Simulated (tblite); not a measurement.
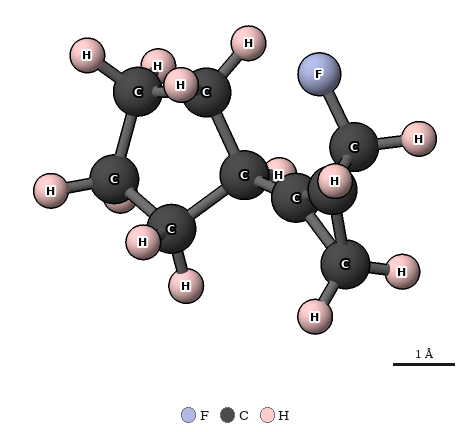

The starting structure (ball-and-stick view, seen at a tilt). Bond lengths as drawn: C–C 1.30 to 1.53 Å, C–F 1.35 Å and C–H 1.07 to 1.11 Å.

# C$_{9}$H$_{13}$F: geometry relaxation

- system: C$_{9}$H$_{13}$F, SMILES FCC1=C(C2CCCC2)C1
- method: GFN2-xTB geometry optimisation, gas phase (tblite 0.8.0)

It belongs to a series of runs on one base structure; here: H on C replaced by cPent.

## What the program printed
```
step      E/eV     max force
  0    -831.36842    2.710
  1    -831.50173    1.227
  2    -831.53478    1.695
  3    -831.57257    0.426
  4    -831.58778    0.372
  5    -831.60460    0.392
  6    -831.61487    0.289
  7    -831.62006    0.103
  8    -831.62211    0.117
  9    -831.62360    0.105
 10    -831.62481    0.090
 11    -831.62570    0.083
 12    -831.62635    0.079
 13    -831.62691    0.071
 14    -831.62749    0.060
 15    -831.62805    0.057
 16    -831.62849    0.046
 17    -831.62874    0.033
 18    -831.62889    0.028
 19    -831.62901    0.032
 20    -831.62915    0.037
 21    -831.62933    0.038
 22    -831.62957    0.036
 23    -831.62988    0.039
 24    -831.63025    0.046
 25    -831.63063    0.046
 26    -831.63099    0.042
 27    -831.63134    0.040
 28    -831.63173    0.042
 29    -831.63215    0.047
 30    -831.63254    0.034
 31    -831.63282    0.032
 32    -831.63302    0.029
 33    -831.63317    0.023
 34    -831.63329    0.021
 35    -831.63341    0.025
 36    -831.63351    0.021
 37    -831.63362    0.023
 38    -831.63373    0.024
 39    -831.63384    0.025
 40    -831.63397    0.027
 41    -831.63411    0.028
 42    -831.63428    0.026
 43    -831.63445    0.029
 44    -831.63461    0.025
 45    -831.63477    0.031
 46    -831.63495    0.031
 47    -831.63514    0.031
 48    -831.63532    0.025
 49    -831.63545    0.022
 50    -831.63554    0.021
 51    -831.63562    0.021
 52    -831.63571    0.018
 53    -831.63578    0.015
 54    -831.63582    0.015
 55    -831.63585    0.014
 56    -831.63588    0.012
 57    -831.63591    0.014
 58    -831.63595    0.015
 59    -831.63599    0.018
 60    -831.63603    0.019
 61    -831.63607    0.013
 62    -831.63611    0.011
 63    -831.63614    0.011
 64    -831.63616    0.010
 65    -831.63618    0.011
 66    -831.63620    0.010
```

## Trajectory as extended XYZ (Å, eV, eV/Å), 5 of the 67 frames kept, from step=0 to step=66
```
23
Properties=species:S:1:pos:R:3:forces:R:3 step=0 energy=-831.36842
F     2.6075    2.2325   -0.6510   -0.3630   0.9180  -0.3450
C     3.1940    1.0937   -0.2372    0.7040  -0.0780   0.4560
C     2.2432    0.0285   -0.0576   -0.7090   1.5030  -0.5330
C     1.0500   -0.4889   -0.0898   -0.8330   0.9710  -0.3520
C    -0.3799   -0.5174   -0.2818   -0.4090   0.5610  -0.4120
C    -1.1815   -0.8129    0.9768    0.1130  -0.1210   0.7410
C    -2.5917   -0.3407    0.6506   -0.5540  -0.0820   0.6800
C    -2.4472    0.6921   -0.4616   -0.4630   0.0460  -0.4950
C    -0.9519    0.8277   -0.7205   -0.0920   0.6900  -0.0640
C     2.1333   -1.3572    0.3222    1.0350  -2.3240   0.9340
H     3.7025    1.3090    0.7141    0.0550   0.0870   0.0800
H     3.9501    0.8157   -0.9690    0.2660  -0.0370  -0.3280
H    -0.6279   -1.2672   -1.0403    0.0170  -0.1150  -0.0420
H    -0.7836   -0.2440    1.8315    0.0090  -0.0720  -0.2900
H    -1.1559   -1.8645    1.2518    0.0350  -0.1050   0.0010
H    -3.0837    0.0809    1.5500    0.2240  -0.1960  -0.4430
H    -3.2048   -1.1817    0.3152    0.0330   0.0650   0.0380
H    -2.9095    1.6407   -0.1981    0.0440   0.0750   0.0070
H    -2.9600    0.3270   -1.3619    0.1260   0.1070   0.1020
H    -0.7391    1.0625   -1.7648    0.0560  -0.0420   0.0720
H    -0.5585    1.6573   -0.1077    0.0830  -0.4370  -0.1610
H     2.2146   -1.5853    1.3699    0.2640  -0.6060   0.3240
H     2.4754   -2.0809   -0.3885    0.3580  -0.8070   0.0290
23
Properties=species:S:1:pos:R:3:forces:R:3 step=16 energy=-831.62849
F     2.6069    2.2801   -0.6618   -0.0180  -0.0190   0.0050
C     3.2047    1.1162   -0.2335   -0.0290  -0.0060  -0.0050
C     2.2348    0.0305   -0.0559    0.0020   0.0150  -0.0050
C     1.0519   -0.5132   -0.0865   -0.0360   0.0280   0.0010
C    -0.3980   -0.4994   -0.3017   -0.0080   0.0000  -0.0020
C    -1.1905   -0.8076    0.9799   -0.0120   0.0100  -0.0150
C    -2.6149   -0.3390    0.6610    0.0050   0.0130  -0.0150
C    -2.4809    0.7028   -0.4688    0.0330   0.0040  -0.0010
C    -0.9778    0.8518   -0.7299    0.0110  -0.0140   0.0030
C     2.1763   -1.4170    0.3455   -0.0050   0.0100  -0.0080
H     3.7107    1.3497    0.7141   -0.0170  -0.0060  -0.0160
H     3.9562    0.8472   -0.9895   -0.0190   0.0120   0.0110
H    -0.6446   -1.2594   -1.0544    0.0070   0.0000  -0.0020
H    -0.7739   -0.2244    1.8031    0.0010  -0.0180  -0.0030
H    -1.1498   -1.8628    1.2475    0.0150   0.0240   0.0110
H    -3.0948    0.0855    1.5420    0.0080  -0.0090   0.0020
H    -3.2239   -1.1798    0.3272    0.0070   0.0040   0.0080
H    -2.9325    1.6561   -0.1964    0.0080  -0.0190  -0.0110
H    -2.9815    0.3436   -1.3694    0.0090   0.0200   0.0170
H    -0.7597    1.0880   -1.7704    0.0150   0.0000   0.0230
H    -0.5520    1.6380   -0.1051    0.0000  -0.0080  -0.0110
H     2.2823   -1.6846    1.3912    0.0010  -0.0170   0.0160
H     2.5462   -2.1755   -0.3358    0.0210  -0.0260  -0.0030
23
Properties=species:S:1:pos:R:3:forces:R:3 step=33 energy=-831.63317
F     2.4907    2.2627   -0.6516    0.0070  -0.0070   0.0060
C     3.1511    1.1277   -0.2364   -0.0110  -0.0030  -0.0040
C     2.2267    0.0059   -0.0508    0.0090   0.0040  -0.0040
C     1.0515   -0.5514   -0.0910   -0.0130   0.0020  -0.0170
C    -0.3951   -0.5196   -0.3076   -0.0090  -0.0070   0.0110
C    -1.1840   -0.8060    0.9786   -0.0140  -0.0050   0.0100
C    -2.6022   -0.3266    0.6562   -0.0060   0.0140  -0.0100
C    -2.4509    0.7177   -0.4690    0.0040   0.0110  -0.0070
C    -0.9461    0.8455   -0.7253   -0.0030  -0.0080  -0.0060
C     2.1814   -1.4426    0.3508    0.0200   0.0080  -0.0020
H     3.6586    1.3820    0.7043    0.0040  -0.0020  -0.0120
H     3.8995    0.8950   -1.0066    0.0040   0.0180   0.0130
H    -0.6617   -1.2720   -1.0605    0.0160  -0.0050   0.0040
H    -0.7580   -0.2139    1.7900    0.0010  -0.0060   0.0190
H    -1.1479   -1.8557    1.2636   -0.0090  -0.0150   0.0050
H    -3.0822    0.0986    1.5363   -0.0080  -0.0060   0.0080
H    -3.2143   -1.1623    0.3159   -0.0060   0.0050   0.0060
H    -2.8902    1.6753   -0.1944    0.0000   0.0040  -0.0030
H    -2.9535    0.3696   -1.3721   -0.0060   0.0100  -0.0010
H    -0.7169    1.0893   -1.7609    0.0010   0.0020  -0.0040
H    -0.5098    1.6173   -0.0901    0.0070  -0.0070  -0.0110
H     2.2812   -1.7105    1.3973    0.0020   0.0020   0.0160
H     2.5674   -2.1990   -0.3244    0.0100  -0.0070  -0.0160
23
Properties=species:S:1:pos:R:3:forces:R:3 step=50 energy=-831.63554
F     2.4324    2.2701   -0.6332    0.0020  -0.0090   0.0080
C     3.1194    1.1429   -0.2403    0.0030   0.0000   0.0050
C     2.2198   -0.0002   -0.0610    0.0160   0.0040   0.0100
C     1.0529   -0.5765   -0.0829   -0.0090   0.0190   0.0000
C    -0.3951   -0.5466   -0.2956   -0.0070  -0.0060  -0.0080
C    -1.1991   -0.8173    0.9851   -0.0050  -0.0020   0.0000
C    -2.6059   -0.3093    0.6534   -0.0060   0.0030  -0.0030
C    -2.4311    0.7354   -0.4674    0.0040   0.0040  -0.0010
C    -0.9251    0.8220   -0.7303    0.0000   0.0010  -0.0050
C     2.2030   -1.4481    0.3455    0.0020   0.0040   0.0000
H     3.6280    1.3924    0.7009    0.0010   0.0110   0.0060
H     3.8712    0.9438   -1.0161   -0.0130  -0.0140  -0.0060
H    -0.6592   -1.3039   -1.0438   -0.0100  -0.0110  -0.0130
H    -0.7689   -0.2379    1.8034    0.0070  -0.0030   0.0050
H    -1.1905   -1.8691    1.2660    0.0060  -0.0050   0.0110
H    -3.0847    0.1202    1.5321   -0.0050  -0.0010   0.0090
H    -3.2312   -1.1319    0.3060   -0.0030  -0.0080   0.0050
H    -2.8388    1.7044   -0.1837   -0.0030  -0.0010  -0.0050
H    -2.9512    0.4083   -1.3684    0.0000   0.0080  -0.0010
H    -0.6926    1.0464   -1.7695   -0.0030   0.0040  -0.0080
H    -0.4702    1.5930   -0.1078    0.0140   0.0020  -0.0070
H     2.3179   -1.7109    1.3921    0.0080  -0.0020   0.0050
H     2.5943   -2.2002   -0.3321    0.0010   0.0010  -0.0090
23
Properties=species:S:1:pos:R:3:forces:R:3 step=66 energy=-831.63620
F     2.4147    2.2735   -0.6201    0.0000  -0.0020   0.0060
C     3.1089    1.1488   -0.2332    0.0000   0.0000   0.0010
C     2.2145    0.0031   -0.0460    0.0000   0.0060  -0.0020
C     1.0518   -0.5817   -0.0758   -0.0040   0.0020  -0.0040
C    -0.3961   -0.5569   -0.2953    0.0060   0.0020  -0.0010
C    -1.2034   -0.8201    0.9858    0.0090   0.0000  -0.0030
C    -2.6069   -0.3033    0.6539    0.0030  -0.0030  -0.0040
C    -2.4251    0.7421   -0.4651    0.0040   0.0030  -0.0050
C    -0.9200    0.8120   -0.7388    0.0060  -0.0040  -0.0010
C     2.2091   -1.4487    0.3443   -0.0060  -0.0020  -0.0020
H     3.6290    1.4025    0.7004    0.0000   0.0000   0.0020
H     3.8491    0.9468   -1.0195    0.0010   0.0030   0.0010
H    -0.6566   -1.3185   -1.0410   -0.0030   0.0050   0.0060
H    -0.7686   -0.2430    1.8034    0.0020   0.0030   0.0020
H    -1.2011   -1.8714    1.2689    0.0020   0.0000   0.0040
H    -3.0845    0.1259    1.5335   -0.0020   0.0010   0.0000
H    -3.2353   -1.1225    0.3039   -0.0060  -0.0070   0.0030
H    -2.8197    1.7152   -0.1771    0.0000   0.0030   0.0020
H    -2.9540    0.4248   -1.3642   -0.0090   0.0010  -0.0010
H    -0.6940    1.0251   -1.7820   -0.0020  -0.0040   0.0000
H    -0.4512    1.5845   -0.1284   -0.0010   0.0020  -0.0030
H     2.3282   -1.7226    1.3876    0.0000   0.0000   0.0050
H     2.6064   -2.1888   -0.3429    0.0010  -0.0070  -0.0040
```

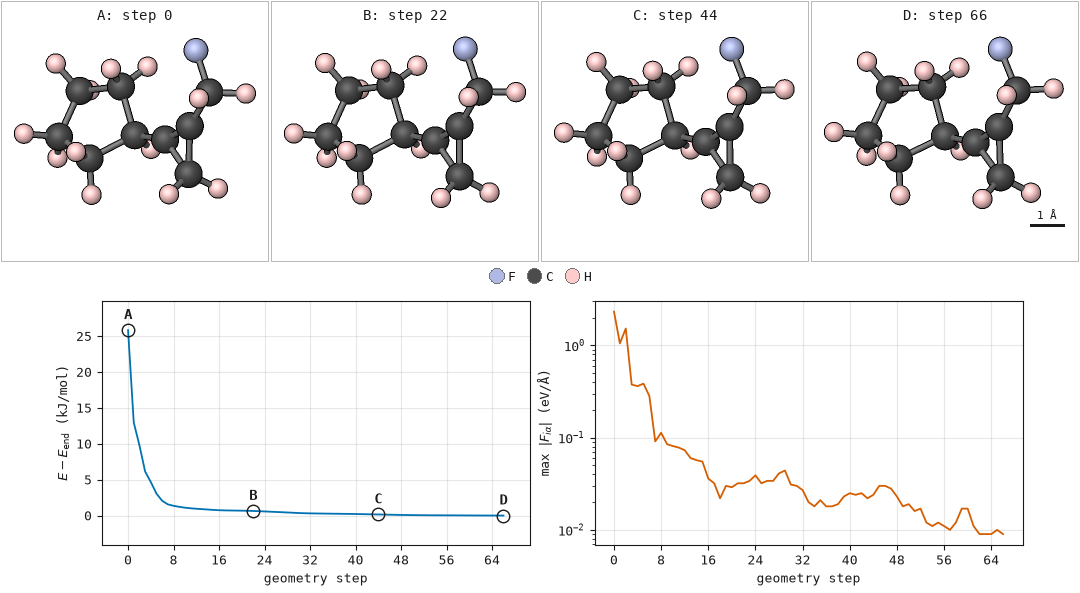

Frames of the relaxation (ball-and-stick view, seen at a tilt) above the curves, on which the letters mark them (steps are counted from 0).

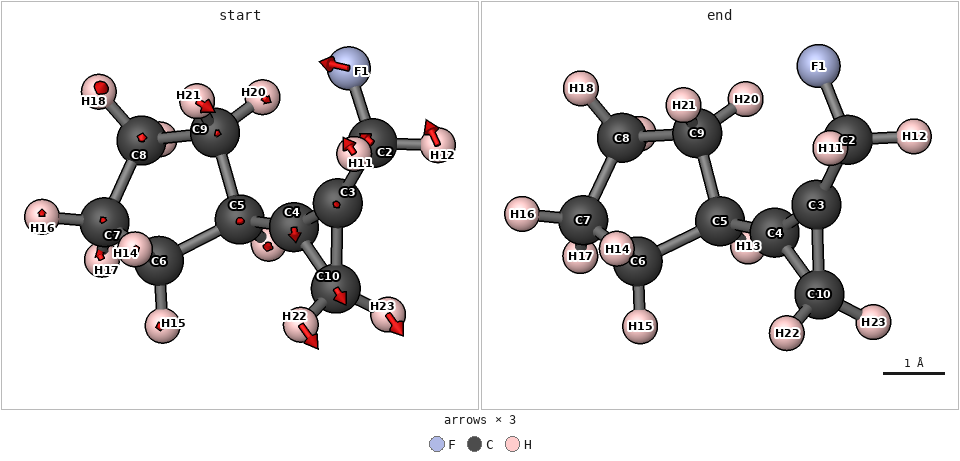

Before (left) and after (right) the relaxation, at one scale (ball-and-stick view, seen at a tilt). The red arrows give the displacements, magnified 3 times. F1 moves most after the best rigid fit: 0.20 Å. Largest moves by element: F 0.20 Å, H 0.18 Å, C 0.12 Å. Among the contacts that change: C3–C10 1.441 → 1.503 Å, C4–C10 1.448 → 1.506 Å, F1–C2 1.346 → 1.377 Å, C2–C3 1.439 → 1.465 Å. Among the angles that change: C3–C4–C5 156.9° → 151.5°, H22–C10–H23 118.6° → 113.4°, C5–C4–C10 140.1° → 144.2°. Over 66 geometry steps the energy falls by 25.8 kJ/mol. The largest force component goes from 2.3 to 0.009 eV/Å. (Atoms are counted from 1 in the order of the input.)

This output came from the following input.

## Input file
```
{"job": {"kind": "relax", "xc": "GFN2-xTB", "basis": "xTB"}, "charge": 0, "multiplicity": 1}
F      2.607500     2.232500    -0.651000
C      3.194000     1.093700    -0.237200
C      2.243200     0.028500    -0.057600
C      1.050000    -0.488900    -0.089800
C     -0.379900    -0.517400    -0.281800
C     -1.181500    -0.812900     0.976800
C     -2.591700    -0.340700     0.650600
C     -2.447200     0.692100    -0.461600
C     -0.951900     0.827700    -0.720500
C      2.133300    -1.357200     0.322200
H      3.702500     1.309000     0.714100
H      3.950100     0.815700    -0.969000
H     -0.627900    -1.267200    -1.040300
H     -0.783600    -0.244000     1.831500
H     -1.155900    -1.864500     1.251800
H     -3.083700     0.080900     1.550000
H     -3.204800    -1.181700     0.315200
H     -2.909500     1.640700    -0.198100
H     -2.960000     0.327000    -1.361900
H     -0.739100     1.062500    -1.764800
H     -0.558500     1.657300    -0.107700
H      2.214600    -1.585300     1.369900
H      2.475400    -2.080900    -0.388500
```

The first line tells a small driver script what to run in tblite; the rest is the geometry in Å.

Launch command:
```bash
OMP_NUM_THREADS=1 python <driver script> task.json out
```

## Results in brief

```json
{"quantity": "outcome", "value": "converged"}
{"quantity": "total energy", "value": "−831.6362 eV"}
{"quantity": "hardware", "value": "1 CPU thread, shared host"}
{"quantity": "wall time", "value": "0.54 s"}
{"quantity": "peak memory", "value": "0.18 GiB"}
```

Hardware: one thread of Arm Neoverse V1. The machine was shared with other jobs.
